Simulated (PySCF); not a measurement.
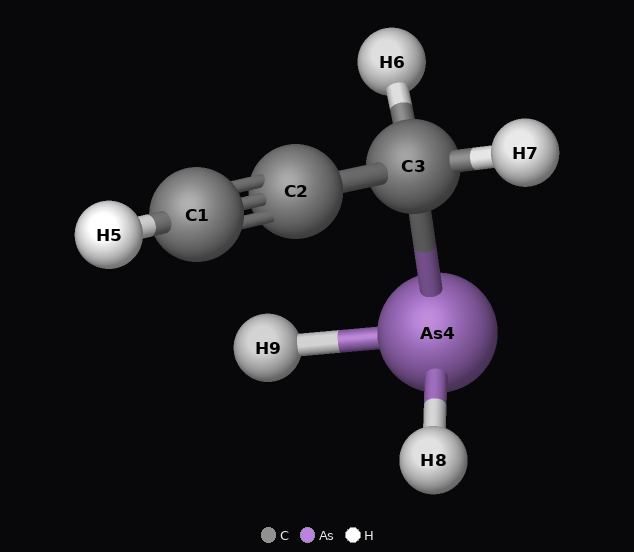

Computed geometry: PBE0-D3(BJ)/def2-SVP optimisation. No frequency run is at hand to confirm it as a minimum. Level of theory: delta-SCF UKS SCAN, pcX-2 on the ionised atom, pcseg-1 elsewhere, spin-free X2C (PySCF 2.14.0).

Give the core-electron binding energies (to vacuum) of C1 1s, C2 1s, C3 1s.

```
atom  level  binding energy (eV)
  C1     1s                290.0
  C2     1s                290.7
  C3     1s                291.4
```

Time and hardware: the PySCF run behind this (9 atoms in its input) needed 15 s of wall time on one thread (processor not recorded).
